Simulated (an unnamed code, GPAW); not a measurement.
# A 6-layer slab of Au(111): work function by functional and basis

Wanted: work functions and dipole of a 6-layer slab of Au(111), with the cost of each level.

Main program and level: GPAW 26.7.0 and the unnamed code; GPAW, PAW setups; slab in vacuum, in the first sound run; inputs show where later runs differ.

**1. The starting structure**

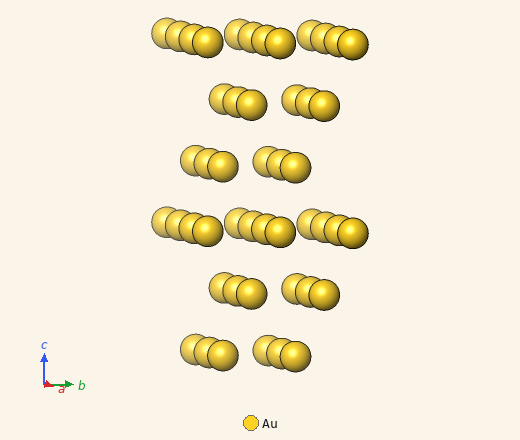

The cell as given, from the side, with the c axis up (gold yellow). 3×2×1 cells are drawn. Some periodic images of atoms are drawn too.

The cell holds 6 atoms: 6 Au. Its edges and angles: a = 2.885 Å, b = 2.885 Å, c = 27.778 Å, α = 90.0°, β = 90.0°, γ = 60.0°. Vacuum lies along c.

Coordinates:

```cif
data_structure
_symmetry_space_group_name_H-M 'P 1'
_symmetry_Int_Tables_number 1
_cell_length_a 2.8850
_cell_length_b 2.8850
_cell_length_c 27.7779
_cell_angle_alpha 90.000
_cell_angle_beta 90.000
_cell_angle_gamma 60.000
_cell_volume 200.23
loop_
_atom_site_label
_atom_site_type_symbol
_atom_site_fract_x
_atom_site_fract_y
_atom_site_fract_z
_atom_site_occupancy
Au1 Au 0.33333 0.33333 0.28800 1
Au2 Au 0.66667 0.66667 0.37280 1
Au3 Au 0.00000 0.00000 0.45760 1
Au4 Au 0.33333 0.33333 0.54240 1
Au5 Au 0.66667 0.66667 0.62720 1
Au6 Au 0.00000 0.00000 0.71200 1
```

**2. Relaxation**

The atoms are relaxed first, since the surface dipole, and with it the work function, follows the positions of the outer layers. The lowest 3 atoms are held at bulk positions and keep their forces.

run.py

```python
import json
import numpy as np
from ase import Atoms
from ase.constraints import FixAtoms
from ase.optimize import BFGS
from gpaw import GPAW, PW

slab = Atoms(
    ['Au', 'Au', 'Au', 'Au', 'Au', 'Au'],
    positions=[
        [1.44250, 0.83283, 8.00000],
        [2.88500, 1.66565, 10.35559],
        [0.00000, 0.00000, 12.71118],
        [1.44250, 0.83283, 15.06677],
        [2.88500, 1.66565, 17.42236],
        [0.00000, 0.00000, 19.77795]],
    cell=[[2.885, 0.0, 0.0], [1.4425, 2.49848, 0.0], [0.0, 0.0, 27.77795]],
    pbc=[True, True, False])

slab.calc = GPAW(mode=PW(400), xc='PBE', kpts={'size': (13, 13, 1), 'gamma': True},
                 occupations={'name': 'fermi-dirac', 'width': 0.1}, nbands='140%',
                 convergence={'density': 0.0001}, maxiter=200,
                 poissonsolver={'dipolelayer': 'xy'},
                 symmetry={'tolerance': 1e-3, 'extra_ids': [1, 1, 1, 0, 0, 0]}, txt='slab.txt')
result = {}
slab.set_constraint(FixAtoms([0, 1, 2]))
path = []
opt = BFGS(slab, maxstep=0.2)
opt.attach(lambda: path.append((slab.get_potential_energy(), slab.positions.tolist(), slab.get_forces().tolist())))
result['relaxed'] = bool(opt.run(fmax=0.05, steps=30))
result['path'] = path
energy = slab.get_potential_energy()
fermi = slab.calc.get_fermi_level()
v = slab.calc.get_electrostatic_potential().mean((0, 1)) - fermi
n = slab.calc.get_pseudo_density().mean((0, 1))
L = slab.cell[2, 2]
z = np.arange(len(v)) * L / len(v)
low, high = slab.positions[:, 2].min(), slab.positions[:, 2].max()
below, above = np.interp([low - 5.8, high + 5.8], z, v)
slopes = [np.interp(x, z, np.gradient(v, z)) for x in (low - 5.8, high + 5.8)]
eps = np.array([[slab.calc.get_eigenvalues(k, s) for k in range(len(slab.calc.get_ibz_k_points()))]
                for s in range(slab.calc.get_number_of_spins())]) - fermi
top, bottom = eps[eps < 0].max(), eps[eps > 0].min()
dipole = slab.get_dipole_moment()[2]
print(f'energy {energy:.4f} eV, Fermi level {fermi:.4f} eV, dipole {dipole:.5f} e A')
print(f'potential 5.8 A off the faces, from the Fermi level: lower {below:.4f} eV, upper {above:.4f} eV')
print(f'slope of the potential there: lower {slopes[0]:.5f}, upper {slopes[1]:.5f} eV/A')
print(f'nearest levels on the mesh: {top:.4f} and {bottom:.4f} eV')
print('magnetic moment', round(slab.get_magnetic_moment(), 3))
result.update(energy=energy, fermi=fermi, dipole=dipole, below=below, above=above, slopes=slopes, edges=[top, bottom],
              z=z.tolist(), v=v.tolist(), n=n.tolist(), positions=slab.positions.tolist(),
              forces=slab.get_forces(apply_constraint=False).tolist(), moments=slab.get_magnetic_moments().tolist())
json.dump(result, open('result.json', 'w'))
```

Run with:

```console
OMP_NUM_THREADS=1 OPENBLAS_NUM_THREADS=1 python run.py
```

Log:

```text
Step          Energy          fmax
BFGS:    0      -18.028810        0.579856
BFGS:    1      -18.033518        0.537510
BFGS:    2      -18.064309        0.428782
BFGS:    3      -18.070621        0.495048
BFGS:    4      -18.082342        0.520904
BFGS:    5      -18.090080        0.448256
BFGS:    6      -18.102431        0.295324
BFGS:    7      -18.110485        0.368029
BFGS:    8      -18.118760        0.393260
BFGS:    9      -18.122323        0.352069
BFGS:   10      -18.126919        0.239700
BFGS:   11      -18.131244        0.087019
BFGS:   12      -18.132252        0.018507
energy -18.1027 eV, Fermi level 2.4499 eV, dipole -0.00374 e A
potential 5.8 A off the faces, from the Fermi level: lower 5.1691 eV, upper 5.2828 eV
slope of the potential there: lower -0.00019, upper 0.00014 eV/A
nearest levels on the mesh: -0.0067 and 0.0127 eV
magnetic moment 0.0
```

The job ended after 11 min (1 thread of AMD EPYC 9R14 (Zen 4), shared host; peak memory 0.25 GiB).

The steps of the relaxation:

| step | energy less that of the first step (eV) | largest force (eV/Å) |
| --- | --- | --- |
| 1 | 0.0000 | 0.5799 |
| 2 | -0.0046 | 0.5375 |
| 3 | -0.0341 | 0.4288 |
| 4 | -0.0400 | 0.4950 |
| 5 | -0.0513 | 0.5209 |
| 6 | -0.0589 | 0.4483 |
| 7 | -0.0713 | 0.2953 |
| 8 | -0.0793 | 0.3680 |
| 9 | -0.0874 | 0.3933 |
| 10 | -0.0910 | 0.3521 |
| 11 | -0.0957 | 0.2397 |
| 12 | -0.1002 | 0.0870 |
| 13 | -0.1012 | 0.0185 |

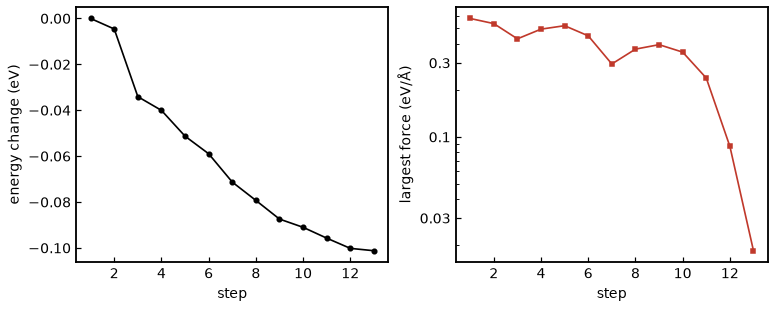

Energy and largest force along the relaxation.

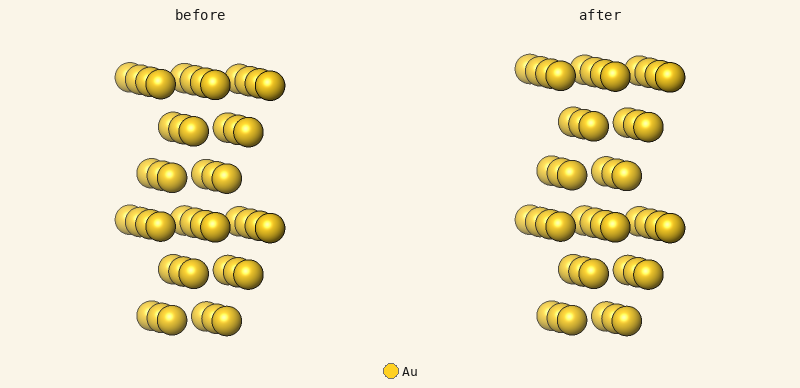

The structure before and after the relaxation, drawn at the same scale.

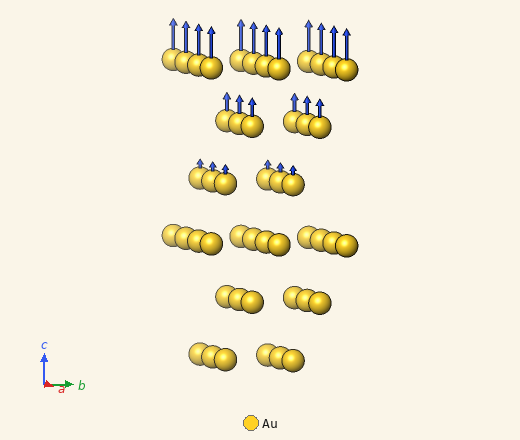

Displacements in the relaxation, exaggerated; the longest in the cell stands for 0.41 Å. 3×2×1 cells are drawn. Some periodic images of atoms are drawn too.

The atoms that moved most (Å):

| atom | dx | dy | dz | length |
| --- | --- | --- | --- | --- |
| Au6 | 0.000 | 0.000 | 0.414 | 0.414 |
| Au5 | 0.000 | 0.000 | 0.251 | 0.251 |
| Au4 | 0.000 | 0.000 | 0.132 | 0.132 |

Final coordinates:

```
Au
1.0
     2.88500    0.00000    0.00000
     1.44250    2.49848    0.00000
     0.00000    0.00000   27.77795
Au
6
Direct
  0.33333 0.33333 0.28800
  0.66667 0.66667 0.37280
  0.00000 0.00000 0.45760
  0.33333 0.33333 0.54716
  0.66667 0.66667 0.63623
  0.00000 0.00000 0.72689
```

Numbers from this step:

| Quantity | Value |
| --- | --- |
| dipole along the normal | -0.003741 e·Å |
| levels nearest the Fermi level on the mesh | -0.006688, 0.01272 eV from the Fermi level |
| upper work function | 5.283 eV |
| lower work function | 5.169 eV |

The electrostatic potential energy of an electron (without an applied field's), less the Fermi level, planar mean oscillates, so the rows of the table below give means over windows of 2.47 Å about each position, cut where the curve ends. Its maxima inside the range that stand out by 2 % of the span (Å: eV): 9.2: 0.425, 11.5: 0.335, 14.0: 1.20, 16.5: 1.22, 18.9: 1.59. Its minima: 8.0: -23.3, 10.4: -23.5, 12.8: -23.4, 15.2: -23.4, 17.7: -23.4, 20.2: -23.1.

Electrostatic potential energy of an electron (without an applied field's), less the Fermi level, planar mean against z; means over each step:

| z (Å) | electrostatic potential energy of an electron (without an applied field's), less the Fermi level, planar mean (eV) |
| --- | --- |
| 1.24 | 5.17 |
| 3.71 | 5.17 |
| 6.17 | 3.29 |
| 8.64 | -9.76 |
| 11.11 | -10.2 |
| 13.58 | -9.12 |
| 16.05 | -9.14 |
| 18.52 | -8.69 |
| 20.99 | -6.14 |
| 23.46 | 5.25 |
| 25.93 | 5.28 |

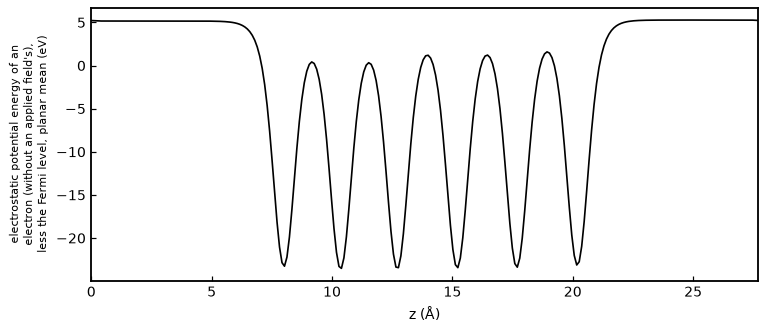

Electrostatic potential energy of an electron (without an applied field's), less the Fermi level, planar mean against z.

The pseudo valence density, planar mean oscillates, so the rows of the table below give means over windows of 2.47 Å about each position, cut where the curve ends. Its maxima inside the range that stand out by 2 % of the span (Å: e/Å³): 8.0: 1.27, 10.3: 1.26, 12.8: 1.27, 15.2: 1.28, 17.7: 1.28, 20.2: 1.27. Its minima: 9.3: 0.250, 11.5: 0.247, 14.0: 0.204, 16.5: 0.207, 18.9: 0.191.

The pseudo valence density, planar mean by z; means over each step:

| z (Å) | pseudo valence density, planar mean (e/Å³) |
| --- | --- |
| 3.71 | 8.0e-5 |
| 6.17 | 0.0861 |
| 8.64 | 0.644 |
| 11.11 | 0.654 |
| 13.58 | 0.612 |
| 16.05 | 0.617 |
| 18.52 | 0.603 |
| 20.99 | 0.490 |
| 23.46 | 0.00134 |
| 25.93 | 1.5e-6 |

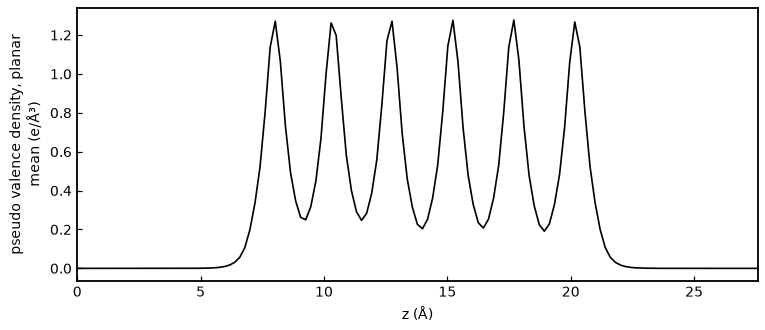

Pseudo valence density, planar mean against z.

The relaxation lowered the energy of the cell by 0.101 eV (energies extrapolated to zero smearing; the optimiser's log prints free energies). The largest force left on a free atom is 0.019 eV/Å.

**3. The slab's potential**

With the geometry fixed, the planar mean of the potential gives the vacuum level on each side.

Edit run.py of step 2 so:

```diff
@@ -3,4 +3,2 @@
 from ase import Atoms
-from ase.constraints import FixAtoms
-from ase.optimize import BFGS
 from gpaw import GPAW, PW
@@ -13,5 +11,5 @@
         [0.00000, 0.00000, 12.71118],
-        [1.44250, 0.83283, 15.06677],
-        [2.88500, 1.66565, 17.42236],
-        [0.00000, 0.00000, 19.77795]],
+        [1.44250, 0.83283, 15.19909],
+        [2.88500, 1.66565, 17.67311],
+        [-0.00000, -0.00000, 20.19145]],
     cell=[[2.885, 0.0, 0.0], [1.4425, 2.49848, 0.0], [0.0, 0.0, 27.77795]],
@@ -21,12 +19,6 @@
                  occupations={'name': 'fermi-dirac', 'width': 0.1}, nbands='140%',
-                 convergence={'density': 0.0001}, maxiter=200,
+                 convergence={'density': 1e-05}, maxiter=200,
                  poissonsolver={'dipolelayer': 'xy'},
-                 symmetry={'tolerance': 1e-3, 'extra_ids': [1, 1, 1, 0, 0, 0]}, txt='slab.txt')
+                 symmetry={'tolerance': 1e-3}, txt='slab.txt')
 result = {}
-slab.set_constraint(FixAtoms([0, 1, 2]))
-path = []
-opt = BFGS(slab, maxstep=0.2)
-opt.attach(lambda: path.append((slab.get_potential_energy(), slab.positions.tolist(), slab.get_forces().tolist())))
-result['relaxed'] = bool(opt.run(fmax=0.05, steps=30))
-result['path'] = path
 energy = slab.get_potential_energy()
```

Log:

```text
energy -18.1027 eV, Fermi level 2.4496 eV, dipole -0.00476 e A
potential 5.8 A off the faces, from the Fermi level: lower 5.1695 eV, upper 5.2834 eV
slope of the potential there: lower -0.00021, upper -0.00007 eV/A
nearest levels on the mesh: -0.0067 and 0.0126 eV
magnetic moment 0.0
```

Run time: 2.2 min. Hardware: 1 thread; peak memory 0.24 GiB.

This step gave:

```yaml
dipole_along_the_normal: -0.004762 e·Å
levels_nearest_the_fermi_level_on_the_mesh: -0.006654, 0.01265 eV from the Fermi level
```

The electrostatic potential energy of an electron (without an applied field's), less the Fermi level, planar mean oscillates, so the rows of the table below give means over windows of 2.47 Å about each position, cut where the curve ends. Its maxima inside the range that stand out by 2 % of the span (Å: eV): 9.2: 0.424, 11.5: 0.334, 14.0: 1.20, 16.5: 1.22, 18.9: 1.59. Its minima: 8.0: -23.3, 10.4: -23.5, 12.8: -23.4, 15.2: -23.4, 17.7: -23.4, 20.2: -23.1.

The electrostatic potential energy of an electron (without an applied field's), less the Fermi level, planar mean by z; means over each step:

(Unchanged from step 2.)

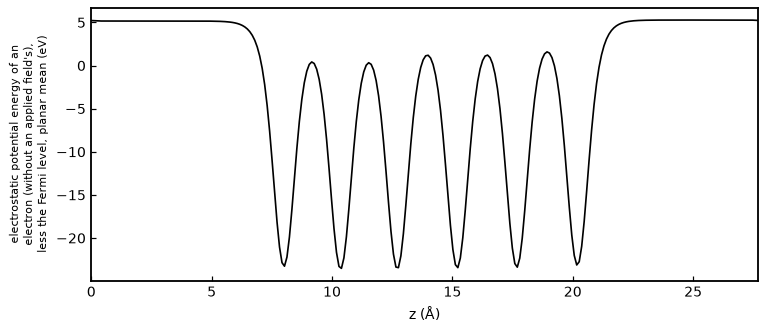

Electrostatic potential energy of an electron (without an applied field's), less the Fermi level, planar mean, plotted against z.

The pseudo valence density, planar mean oscillates, so the rows of the table below give means over windows of 2.47 Å about each position, cut where the curve ends. Its maxima inside the range that stand out by 2 % of the span (Å: e/Å³): 8.0: 1.27, 10.3: 1.26, 12.8: 1.27, 15.2: 1.28, 17.7: 1.28, 20.2: 1.27. Its minima: 9.3: 0.250, 11.5: 0.247, 14.0: 0.204, 16.5: 0.207, 18.9: 0.191.

Table of pseudo valence density, planar mean by z; means over each step:

| z (Å) | pseudo valence density, planar mean (e/Å³) |
| --- | --- |
| 3.71 | 8.0e-5 |
| 6.17 | 0.0861 |
| 8.64 | 0.644 |
| 11.11 | 0.654 |
| 13.58 | 0.612 |
| 16.05 | 0.617 |
| 18.52 | 0.603 |
| 20.99 | 0.490 |
| 23.46 | 0.00134 |
| 25.93 | 0 |

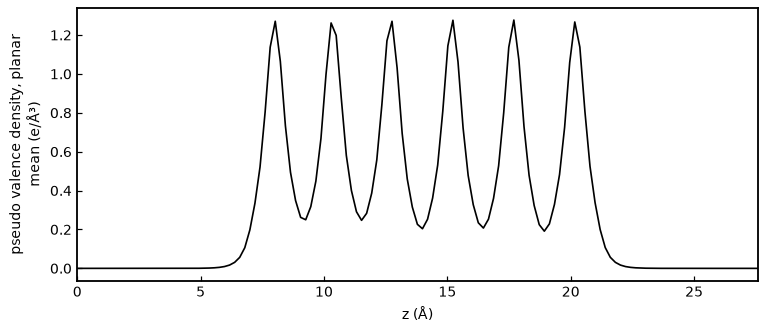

Pseudo valence density, planar mean against z.

Force by atom:

| atom | x (eV/Å) | y (eV/Å) | z (eV/Å) | size |
| --- | --- | --- | --- | --- |
| Au1 | 0.000 | 0.000 | -0.587 | 0.587 |
| Au2 | 0.000 | 0.000 | 0.093 | 0.093 |
| Au3 | 0.000 | 0.000 | 0.495 | 0.495 |
| Au4 | 0.000 | 0.000 | 0.000 | 0.000 |
| Au5 | 0.000 | 0.000 | -0.013 | 0.013 |
| Au6 | 0.000 | 0.000 | 0.016 | 0.016 |

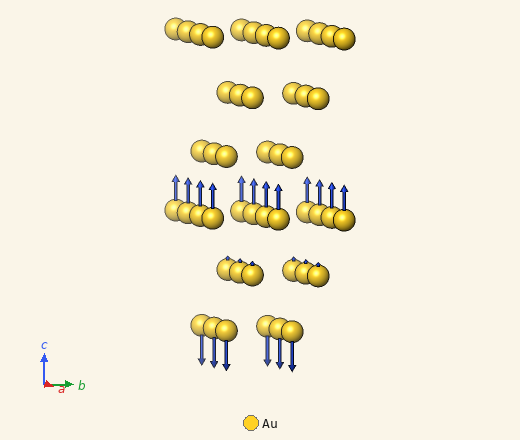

Force as arrows, the longest 0.587 eV/Å. 3×2×1 cells are drawn. Some periodic images of atoms are drawn too.

The potential is flat to 2.1e-4 eV/Å where it is read, so the vacuum is wide enough.

**4. Self-consistent run: xc = "revPBE"**

The same geometry under revPBE, to see how far the functional moves the levels against the vacuum.

Edit run.py of step 3 so:

```diff
@@ -17,3 +17,3 @@
 
-slab.calc = GPAW(mode=PW(400), xc='PBE', kpts={'size': (13, 13, 1), 'gamma': True},
+slab.calc = GPAW(mode=PW(400), xc='revPBE', kpts={'size': (13, 13, 1), 'gamma': True},
                  occupations={'name': 'fermi-dirac', 'width': 0.1}, nbands='140%',
```

Log:

```text
energy -15.3228 eV, Fermi level 2.5662 eV, dipole -0.00477 e A
potential 5.8 A off the faces, from the Fermi level: lower 5.0111 eV, upper 5.1251 eV
slope of the potential there: lower -0.00007, upper 0.00005 eV/A
nearest levels on the mesh: -0.0092 and 0.0144 eV
magnetic moment 0.0
```

Run time: 2.4 min. Hardware: 1 thread; peak memory 0.24 GiB.

Numbers from this step:

```
dipole along the normal                    : -0.004770 e·Å
levels nearest the Fermi level on the mesh : -0.009182, 0.01439 eV from the Fermi level
upper work function                        : 5.125 eV
lower work function                        : 5.011 eV
```

The electrostatic potential energy of an electron (without an applied field's), less the Fermi level, planar mean oscillates, so the rows of the table below give means over windows of 2.47 Å about each position, cut where the curve ends. Its maxima inside the range that stand out by 2 % of the span (Å: eV): 9.2: 0.325, 11.5: 0.238, 14.0: 1.10, 16.5: 1.12, 18.9: 1.48. Its minima: 8.0: -23.3, 10.4: -23.6, 12.8: -23.5, 15.2: -23.5, 17.7: -23.4, 20.2: -23.2.

Table of electrostatic potential energy of an electron (without an applied field's), less the Fermi level, planar mean by z; means over each step:

| z (Å) | electrostatic potential energy of an electron (without an applied field's), less the Fermi level, planar mean (eV) |
| --- | --- |
| 1.24 | 5.02 |
| 3.71 | 5.01 |
| 6.17 | 3.15 |
| 8.64 | -9.84 |
| 11.11 | -10.2 |
| 13.58 | -9.20 |
| 16.05 | -9.22 |
| 18.52 | -8.78 |
| 20.99 | -6.24 |
| 23.46 | 5.09 |
| 25.93 | 5.13 |

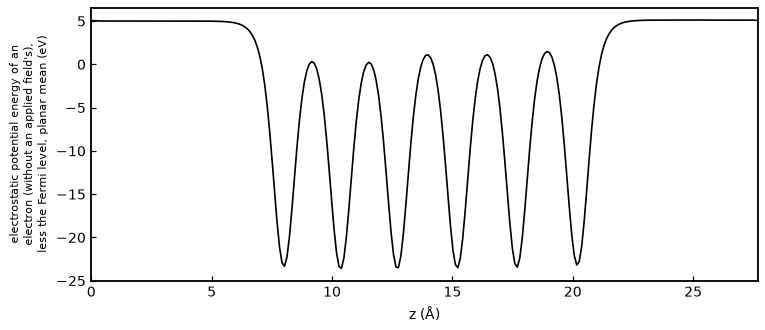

Electrostatic potential energy of an electron (without an applied field's), less the Fermi level, planar mean against z.

The pseudo valence density, planar mean oscillates, so the rows of the table below give means over windows of 2.47 Å about each position, cut where the curve ends. Its maxima inside the range that stand out by 2 % of the span (Å: e/Å³): 8.0: 1.27, 10.3: 1.26, 12.8: 1.27, 15.2: 1.28, 17.7: 1.28, 20.2: 1.27. Its minima: 9.3: 0.249, 11.5: 0.246, 14.0: 0.203, 16.5: 0.207, 18.9: 0.191.

Pseudo valence density, planar mean against z; means over each step:

| z (Å) | pseudo valence density, planar mean (e/Å³) |
| --- | --- |
| 3.71 | 8.2e-5 |
| 6.17 | 0.0860 |
| 8.64 | 0.644 |
| 11.11 | 0.654 |
| 13.58 | 0.612 |
| 16.05 | 0.617 |
| 18.52 | 0.603 |
| 20.99 | 0.490 |
| 23.46 | 0.00131 |
| 25.93 | 1.7e-6 |

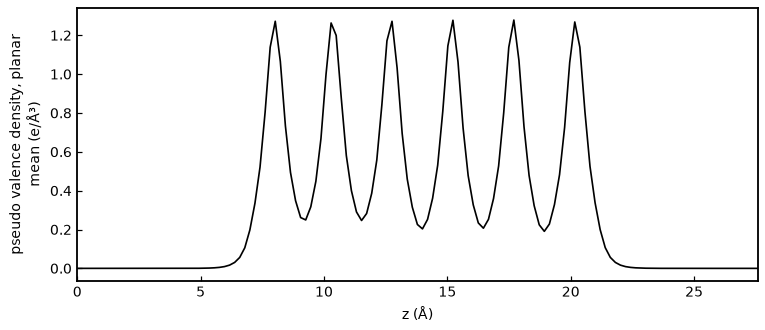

Pseudo valence density, planar mean, plotted against z.

Force by atom:

| atom | x (eV/Å) | y (eV/Å) | z (eV/Å) | size |
| --- | --- | --- | --- | --- |
| Au1 | 0.000 | 0.000 | -0.714 | 0.714 |
| Au2 | 0.000 | 0.000 | 0.095 | 0.095 |
| Au3 | 0.000 | 0.000 | 0.506 | 0.506 |
| Au4 | 0.000 | 0.000 | -0.003 | 0.003 |
| Au5 | 0.000 | 0.000 | -0.013 | 0.013 |
| Au6 | 0.000 | 0.000 | 0.129 | 0.129 |

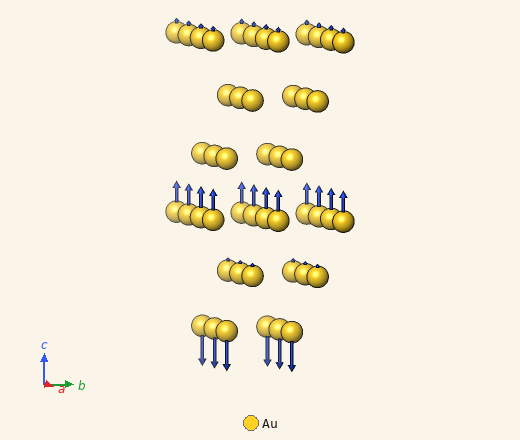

Force as arrows, the longest 0.714 eV/Å. 3×2×1 cells are drawn. Some periodic images of atoms are drawn too.

The upper face's work function is 5.125 eV, against 5.283 eV in the first plane-wave PBE run at this geometry.

(Part 1 of 3 ends here.)

[Logs are printed without paths, hosts, clocks, repeated set-up lines and the standing remarks that a program may print on its own settings, such as how far it seeks lower states.]

[Hosts, paths, dates, database ids (printed as entryN), source tags and the programs' standing remarks are cut or masked in the printed files.]
